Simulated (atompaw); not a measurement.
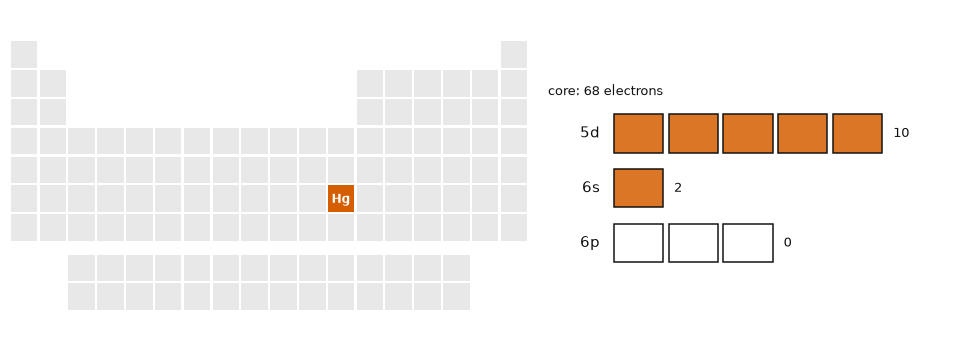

**Figure 1.** Left, the place of mercury in the periodic table; right, the valence shells of the reference configuration: a box for each of the 2l + 1 orbitals, shaded by the share of the shell that is filled, with the electron count at the right.

## Pseudopotential generation, with input and output: Hg

- system: mercury (Hg, Z = 80), core [Xe] 4f14, reference valence 5d10 6s2 6p0, valence charge 12.
- method: PAW (atompaw) potential, PBEsol, scalar-relativistic, made with atompaw 4.2.0.5

**Key numbers**

- outcome: generated
- cutoffs needed: 15 Ry and 25 Ry (the cutoffs, on a coarse ladder, from which the occupation-weighted sum of valence levels, in a spherical-Bessel basis at the reference potential, stays within 10 and 1 mRy of its value at 400 Ry); ghost states and empty shells don't enter this sum
- ghost test: no ghost state below the valence levels in the s, p, d, f channels (spherical-Bessel basis up to 400 Ry, 20 bohr box)
- lowest eigenvalue of the overlap operator S in a Bessel basis (separate test): 0.29 (d channel)
- overlap eigenvalues printed by atompaw (projector basis): 0.679, 0.93, 1.21, 2.19, 7.71, 10.2
- share of each valence orbital outside the PAW sphere: 6s 43 %, 6p 83 %, 5d 5 %
- range over which the phases arctan(r u′/u) at the test radius agree within 0.05 rad (a looser test near the poles than one of phase shifts): s: up to about 4.1 Ry; p: up to about 4.6 Ry; d: over the whole range computed
- valence energy, all-electron and PAW: −794.2370 and −794.2371 Ry
- hardware: 1 CPU thread, shared host
- wall time: 6.9 s

**Input file**
```
Hg 80
GGA-PBESOL scalarrelativistic loggrid 2001 logderivrange -3 5 201
6 6 5 4 0 0
6 1 0
0 0 0
c
c
c
c
c
v
c
c
c
c
v
c
c
v
c
2
2.70 2.25 2.65 1.60
y
2.35
n
y
1
n
y
1.05
n
custom rrkj gramschmidtortho besselshape
bessel
2.70
2.70
2.70
2.52
2.70
1.30
```

The lines that ask for output files, and the closing END, are left off the end of the input.

Command:
```bash
atompaw < Hg.input > Hg.log
```

**The program's output**
```
 Completed calculations for Hg (AE)

 Exchange-correlation type: GGA, Perdew-Burke-Ernzerhof modified (PBEsol)

 Radial integration grid is logarithmic
 r0 =   8.5902065E-05 h =   6.8721652E-03   n =      2001 rmax =   8.0000000E+01

 Scalar relativistic calculation

 AEatom converged in  32 iterations
   nz     =  80.00
   delta  =       9.543491604418E-16

 All Electron Orbital energies:
  n  l      occupancy      energy
  1  0      2.0000000E+00 -6.1120837E+03
  2  0      2.0000000E+00 -1.0832699E+03
  3  0      2.0000000E+00 -2.5704883E+02
  4  0      2.0000000E+00 -5.6491638E+01
  5  0      2.0000000E+00 -8.6910451E+00
  6  0      2.0000000E+00 -5.0468886E-01
  2  1      6.0000000E+00 -9.3408378E+02
  3  1      6.0000000E+00 -2.1395818E+02
  4  1      6.0000000E+00 -4.2366188E+01
  5  1      6.0000000E+00 -4.8900983E+00
  6  1      0.0000000E+00 -7.2812892E-02
  3  2      1.0000000E+01 -1.6864787E+02
  4  2      1.0000000E+01 -2.5621092E+01
  5  2      1.0000000E+01 -7.2614088E-01
  4  3      1.4000000E+01 -7.0528173E+00

 Total energy
   Total                    :   -39234.69501749938354

 ---
 Completed calculations for Hg (SC)

 Exchange-correlation type: GGA, Perdew-Burke-Ernzerhof modified (PBEsol)

 Radial integration grid is logarithmic
 r0 =   8.5902065E-05 h =   6.8721652E-03   n =      2001 rmax =   8.0000000E+01

 Scalar relativistic calculation

 SCatom converged in   4 iterations
   nz     =  80.00
   delta  =       2.001586897627E-16

 Valence Electron Orbital energies:
  n  l      occupancy      energy
   6  0      2.0000000E+00 -5.0468886E-01
   6  1      0.0000000E+00 -7.2812897E-02
   5  2      1.0000000E+01 -7.2614088E-01

 Total energy
   Total                    :   -39234.69501747924369
   Valence                  :     -794.23704248833258

 PAW parameters:
       lmax =            2
         rc =    2.7020708880347883
        irc =         1508
   rc_shape =    2.2599347924361353
    rc_vloc =    2.6651856146699293
    rc_core =    1.6027359127762846
   Vloc: truncated form - Vps(r)=A.sin(qr)/r for r<rc
   Projector type: RRKJ pseudization + Gram-Schmidt ortho.
   Bessel compensation charge shape zeroed at   2.2599E+00

 Number of basis functions     6
 No.   n  nodes  l      Energy         Cp coeff         Occ
  1    6    5    0   -0.5046889E+00  0.1000000E+01  0.2000000E+01
  2  999    6    0    0.2350000E+01  0.2117952E+00  0.0000000E+00
  3    6    4    1   -0.7281290E-01  0.1000000E+01  0.0000000E+00
  4  999    5    1    0.1000000E+01  0.5903866E-01  0.0000000E+00
  5    5    2    2   -0.7261409E+00  0.1000000E+01  0.1000000E+02
  6  999    3    2    0.1050000E+01  0.7872850E+00  0.0000000E+00

 Eigenvalues of overlap operator (in the basis of projectors):
    1        6.78521025E-01
    2        9.30133197E-01
    3        1.20566889E+00
    4        2.19220291E+00
    5        7.70818306E+00
    6        1.02143946E+01

 Orbital leakage outside PAW augmentation regions
   orb  is_core?  %out_of_sphere
   1 0    T           0.00
   2 0    T           0.00
   3 0    T           0.00
   4 0    T           0.00
   5 0    T           0.00
   6 0    F          42.73
   2 1    T          -0.00
   3 1    T           0.00
   4 1    T           0.00
   5 1    T           0.08
   6 1    F          83.12
   3 2    T           0.00
   4 2    T           0.00
   5 2    F           5.33
   4 3    T           0.00

 Summary of PAW energies
   Total valence energy     :   -794.23705376049861
   Smooth energy            :     19.67005382877857
   One center               :   -813.90710758927719
   Smooth kinetic           :     12.97561162840738
   Vloc energy              :      7.40972569942765
   Smooth exch-corr         :    -11.61218715476210
   One-center xc            :   -718.30365625046215
```

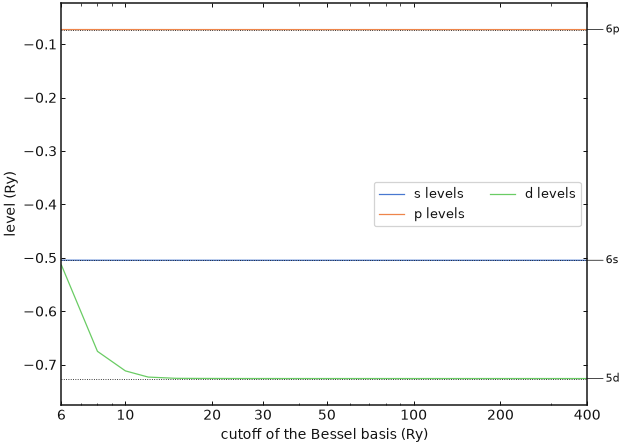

**Figure 2.** The pseudo-atom Hamiltonian at the reference potential is diagonalised in spherical Bessel functions (20 bohr box) up to the cutoff. Curves: the lowest levels of each channel that holds a bound state. Dotted lines: the all-electron valence levels.

- Ghost states: no ghost state below the valence levels in the s, p, d, f channels. The curves of the valence states settle on the dotted lines.
- All-electron valence levels: 6s: -0.50 Ry; 6p: -0.07 Ry; 5d: -0.73 Ry.

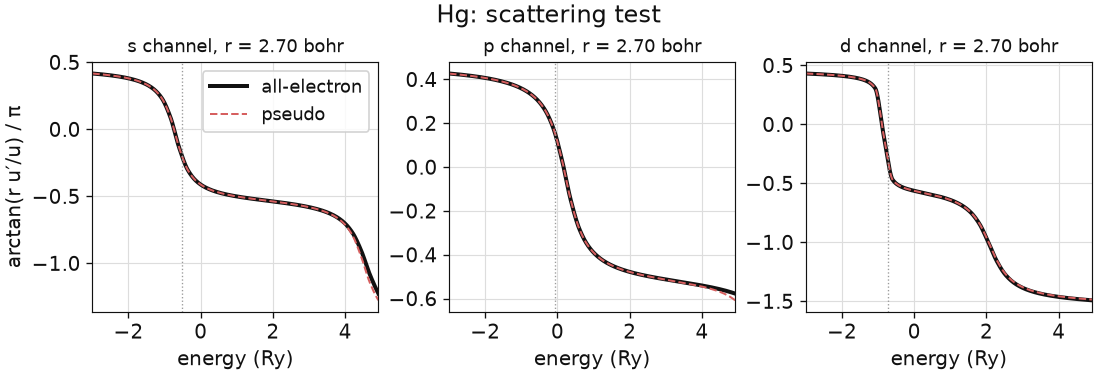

**Figure 3.** Unwrapped phase arctan(r u′/u) in units of π against energy, all-electron (solid) and pseudo (dashed); the pseudo phase is matched to the all-electron one at the reference energy. Here u = r R(r). The dotted line marks the reference energy of the channel.

- Poles, where the radial function vanishes at the test radius: s: all-electron at 1.0 Ry, pseudo at 1.0 Ry; p: all-electron at 2.6 Ry, pseudo at 2.5 Ry; d: all-electron at -0.5 Ry, pseudo at -0.5 Ry.
- Ghost states: the plot shows none: the two phases stay within 0.20 rad of each other in all channels drawn. The separate test gives: no ghost state below the valence levels in the s, p, d, f channels.
- Range over which the phases agree within 0.05 rad: s: up to about 4.1 Ry; p: up to about 4.6 Ry; d: over the whole range drawn.

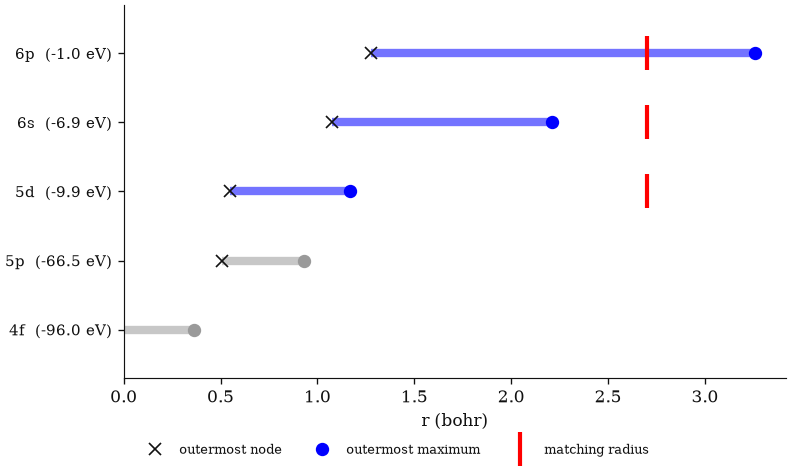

**Figure 4.** Outer shells of the all-electron reference atom: each bar runs from the outermost node (or the nucleus) to the outermost maximum of u(r); the tick is the radius chosen for the pseudo-wave. Shells without a tick have no pseudo-wave of their own. Levels, nodes and maxima are from ld1.x, scalar-relativistic.

- Radii against the shells: 5d: 2.70 bohr, outside the maximum; 6s: 2.70 bohr, outside the maximum; 6p: 2.70 bohr, between node and maximum.

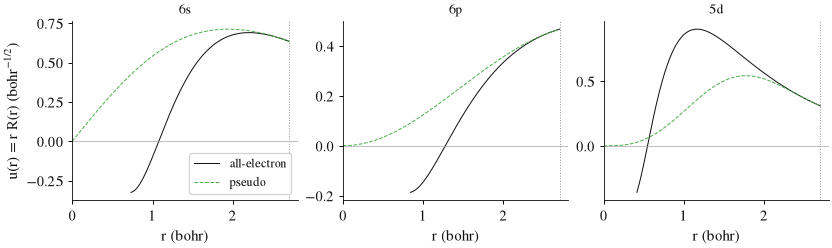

**Figure 5.** All-electron valence functions (solid) with their pseudo partners (dashed). Dotted lines mark the matching radii. The innermost oscillations of some all-electron curves aren't drawn. Pseudo-waves: 6s has no node; 6p has no node; 5d has no node.
